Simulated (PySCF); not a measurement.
```xyz
11
charge 0, multiplicity 1
Cu    0.0213   -0.0077   -1.3395
C     0.0212   -0.0116    0.5151
N     0.0111   -0.0111    1.6820
C    -0.0009   -0.0104    3.0874
H    -0.5377    0.8752    3.4577
H     1.0288    0.0077    3.4721
H    -0.5065   -0.9136    3.4590
C     0.0155   -0.0045   -3.2653
H    -1.0091   -0.0126   -3.6787
H     0.5357   -0.8857   -3.6819
H     0.5188    0.8889   -3.6771
```

What structure does this define?

It has 11 atoms: 3 carbon, 6 hydrogen, 1 copper and 1 nitrogen (C3H6CuN). SMILES: `C[N+]#[C-]->[Cu][CH3]`. Coordination: 1 Cu linear; 1 C linear; 1 N linear; 2 C tetrahedral.

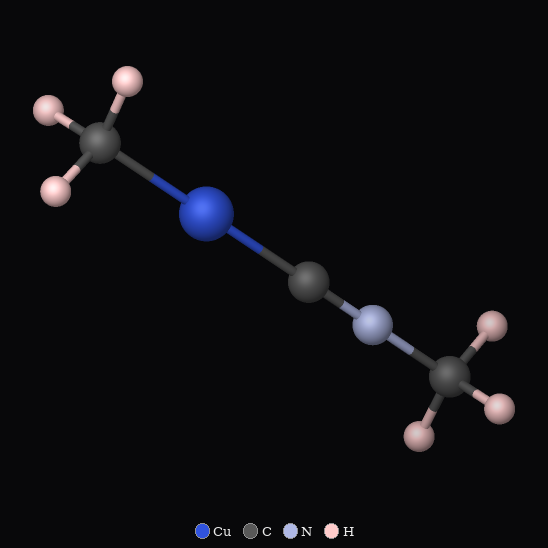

(Drawn from a calculation with PySCF.)

The TDDFT wB97X-D/def2-SVPD run behind this (11 atoms in its input) took 36 s (wall time) on one thread of Arm Neoverse V2, with a peak memory of 0.82 GiB. The host was shared, so the time is rough.
